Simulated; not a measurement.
## Geometry relaxation of Sn$_{2}$ (charge +1)

The run: geometry relaxation of Sn$_{2}$, charge +1, multiplicity 2. Method and program: UKS PBE0-D4/def2-TZVPP.

Figures and captions count atoms from 1; the log counts them from 0 in places.

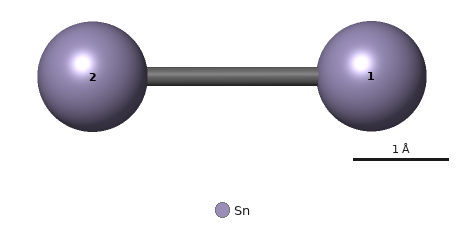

**Figure 1.** The structure as given in the input (ball-and-stick view, seen on its broad side; atoms are numbered from 1 in the order of the input). Sticks mark near contacts. Bond lengths as drawn: Sn–Sn 2.95 Å.

The input:
```yaml
crystal:
  periodic: [false, false, false]
  atoms:
    - { symbol: Sn, position_ang: [0.0, 0.0, -0.13434591] }
    - { symbol: Sn, position_ang: [0.0, 0.0, 2.81857591] }
magnetization:
  spin_polarized: true
  initial_magnetization: 1
total_charge: 1
basis:
  gaussian: { orbitals: def2-TZVPP }
hamiltonian:
  xc: pbe0
  dispersion: d4
relax:
  f_tol: 0.002
  max_steps: 150
```

Run as:
```bash
dft run input.yaml --threads 2 --pin off --max-ram 5120MiB --backend cpu --events-out ev --progress --plain --runs-dir out
```

Output:
```
The last accepted step is kept in [file] (removed where the run ends without a failure and the disk answers)
Engine: dft, x86_64-unknown-linux-gnu
Functional definition: PBE0
  parameter a = 0.25
  parameter kappa = 0.804
  parameter beta = 0.06672455060314922
  exchange = (1 - a)*pbe_x(kappa = kappa, mu = beta*pi^2/3) + a*exact_x
  correlation = pbe_c(beta = beta)
1054 factors; integrals over basis functions are off by at most 3.0e-4 eV
mean field evaluation 1: about -11655.2201 eV, gradient 9.6e0 eV
mean field evaluation 2: about -11655.4242 eV, gradient 9.4e0 eV
mean field evaluation 4: about -11655.6910 eV, gradient 1.8e-1 eV
mean field evaluation 8: about -11655.7033 eV, gradient 9.2e-4 eV
mean field evaluation 16: about -11655.7488 eV, gradient 4.2e-1 eV
mean field evaluation 32: about -11655.6654 eV, gradient 9.5e-1 eV
mean field evaluation 64: about -11655.7033 eV, gradient 7.1e-5 eV
mean field evaluation 96: about -11655.8297 eV, gradient 6.6e-1 eV
mean field -11655.83505017 eV, -428.3440374851 hartree, gradient 1.3e-5 eV, S^2 1.462572; 16 other end points of the search recorded, 0 dependent functions left out
the calculation of the forces begins
reference -11655.83508079 eV, -428.3440386104 hartree; 22, 21 occupied and 78, 79 virtual orbitals, 1054 factors
relax step   1: F+E_penalty+E_count = -11655.88254576 eV  Δ(F+E_penalty+E_count) = +0.000e0 eV  max|allowed force component| = 3.349e-1 eV/Å  Δτ_max = 0.0000 Å  (285 SCF iters, accepted)
these checks for a lower state are left out or cut short: starts, cluster_reference, orbital_swaps, neighbouring_geometries, increment
1054 factors; integrals over basis functions are off by at most 2.9e-4 eV
mean field evaluation 128: about -11655.8462 eV, gradient 3.7e-6 eV
mean field -11655.84624500 eV, -428.3444488873 hartree, gradient 3.7e-6 eV, S^2 1.502557; 0 other end points of the search recorded, 0 dependent functions left out
the calculation of the forces begins
reference -11655.84627556 eV, -428.3444500105 hartree; 22, 21 occupied and 78, 79 virtual orbitals, 1054 factors
relax step   2: F+E_penalty+E_count = -11655.89383733 eV  Δ(F+E_penalty+E_count) = -1.129e-2 eV  max|allowed force component| = 1.212e-1 eV/Å  Δτ_max = 0.0245 Å  (49 SCF iters, accepted)
these checks for a lower state are left out or cut short: starts, cluster_reference, orbital_swaps, neighbouring_geometries, increment
1054 factors; integrals over basis functions are off by at most 2.8e-4 eV
mean field -11655.84771558 eV, -428.3445029304 hartree, gradient 5.4e-6 eV, S^2 1.525539; 0 other end points of the search recorded, 0 dependent functions left out
the calculation of the forces begins
reference -11655.84774611 eV, -428.3445040523 hartree; 22, 21 occupied and 78, 79 virtual orbitals, 1054 factors
relax step   3: F+E_penalty+E_count = -11655.89536084 eV  Δ(F+E_penalty+E_count) = -1.524e-3 eV  max|allowed force component| = 1.326e-2 eV/Å  Δτ_max = 0.0139 Å  (50 SCF iters, accepted)
these checks for a lower state are left out or cut short: starts, cluster_reference, orbital_swaps, neighbouring_geometries, increment
1054 factors; integrals over basis functions are off by at most 2.8e-4 eV
mean field -11655.84773647 eV, -428.3445036979 hartree, gradient 1.2e-5 eV, S^2 1.522263; 0 other end points of the search recorded, 0 dependent functions left out
the calculation of the forces begins
reference -11655.84776700 eV, -428.3445048200 hartree; 22, 21 occupied and 78, 79 virtual orbitals, 1054 factors
relax step   4: F+E_penalty+E_count = -11655.89537430 eV  Δ(F+E_penalty+E_count) = -1.346e-5 eV  max|allowed force component| = 6.504e-3 eV/Å  Δτ_max = 0.0020 Å  (40 SCF iters, accepted)
these checks for a lower state are left out or cut short: starts, cluster_reference, orbital_swaps, neighbouring_geometries, increment
1054 factors; integrals over basis functions are off by at most 2.8e-4 eV
mean field -11655.84773810 eV, -428.3445037578 hartree, gradient 6.2e-6 eV, S^2 1.523339; 0 other end points of the search recorded, 0 dependent functions left out
the calculation of the forces begins
reference -11655.84776863 eV, -428.3445048798 hartree; 22, 21 occupied and 78, 79 virtual orbitals, 1054 factors
relax step   5: F+E_penalty+E_count = -11655.89537838 eV  Δ(F+E_penalty+E_count) = -4.079e-6 eV  max|allowed force component| = 1.987e-5 eV/Å  Δτ_max = 0.0007 Å  (38 SCF iters, accepted)
1054 factors; integrals over basis functions are off by at most 2.8e-4 eV
mean field evaluation 160: about -11655.8477 eV, gradient 6.2e-6 eV
mean field evaluation 192: about -11655.6776 eV, gradient 1.5e-3 eV
mean field evaluation 224: about -11655.6776 eV, gradient 1.8e-3 eV
mean field evaluation 256: about -11655.6629 eV, gradient 4.2e-1 eV
```

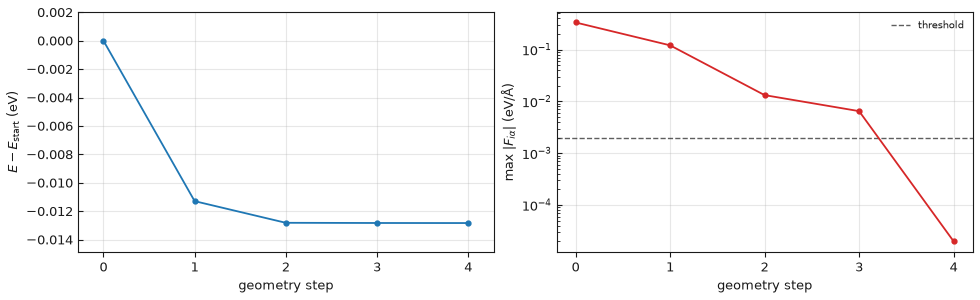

**Figure 2.** Progress of the relaxation, step by step (the first geometry is step 0 here and step 1 in the log).

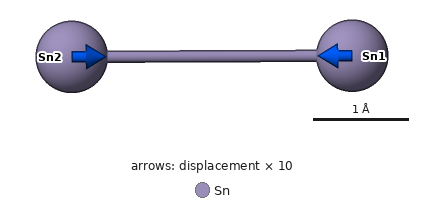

**Figure 3.** The starting structure with the displacements as blue arrows, magnified 10 times (ball-and-stick view, seen at a tilt). The two geometries are laid on each other by the best rigid fit. The largest moves after the best rigid fit, 0.037 Å, are those of Sn1 and Sn2. Among the contacts that change: Sn1–Sn2 2.953 → 2.879 Å. The energy falls by 0.013 eV in 4 geometry steps. Largest force component: 0.33 eV/Å at the start, under 0.0001 eV/Å at the end. (Atoms are counted from 1 in the order of the input.)

```
mean field -11655.84773810 eV, -428.3445037578 hartree, gradient 6.2e-6 eV, S^2 1.523339; 17 other end points of the search recorded, 0 dependent functions left out
the calculation of the forces begins
reference -11655.84776863 eV, -428.3445048798 hartree; 22, 21 occupied and 78, 79 virtual orbitals, 1054 factors
Total energy: -11655.89540891 eV, -428.3462556278 hartree
Atom 0 at    -0.000000    -0.000000    -0.097277 Å, force     0.000000    -0.000000     0.000020 eV/Å
Atom 1 at     0.000000     0.000000     2.781507 Å, force    -0.000000     0.000000    -0.000020 eV/Å
Dipole moment:     0.005889     0.000000     0.000000 e Å
```

Trajectory as extended XYZ (Å, eV, eV/Å), 5 frames, from step=1 to step=5:
```
2
Properties=species:S:1:pos:R:3:forces:R:3 step=1 energy=-11655.88255
Sn    0.0000    0.0000   -0.1343    0.0000   0.0000   0.3349
Sn    0.0000    0.0000    2.8186    0.0000   0.0000  -0.3349
2
Properties=species:S:1:pos:R:3:forces:R:3 step=2 energy=-11655.89384
Sn    0.0000    0.0000   -0.1098    0.0000   0.0000   0.1212
Sn    0.0000    0.0000    2.7941    0.0000   0.0000  -0.1212
2
Properties=species:S:1:pos:R:3:forces:R:3 step=3 energy=-11655.89536
Sn    0.0000    0.0000   -0.0959    0.0000   0.0000  -0.0133
Sn    0.0000    0.0000    2.7802    0.0000   0.0000   0.0133
2
Properties=species:S:1:pos:R:3:forces:R:3 step=4 energy=-11655.89537
Sn    0.0000    0.0000   -0.0979    0.0000   0.0000   0.0065
Sn    0.0000    0.0000    2.7822    0.0000   0.0000  -0.0065
2
Properties=species:S:1:pos:R:3:forces:R:3 step=5 energy=-11655.89538
Sn    0.0000    0.0000   -0.0973    0.0000   0.0000   0.0000
Sn    0.0000    0.0000    2.7815    0.0000   0.0000   0.0000
```

Key numbers:

```tsv
quantity	value
outcome	converged
total energy	−11655.8954 eV
mean-field energy	−11655.8478 eV
⟨S²⟩	1.523
SCF solution under orbital rotations	stable
largest force (length of the vector) at the end	under 0.001 eV/Å
hardware	2 threads of Intel Xeon (Granite Rapids), 32 GiB of memory available, shared host
wall time	23 s (CPU time 43 s)
peak memory	0.34 GiB
```

Remarks:

⟨S²⟩ is 1.52 against 0.75 for a pure state: the solution is spin-contaminated.
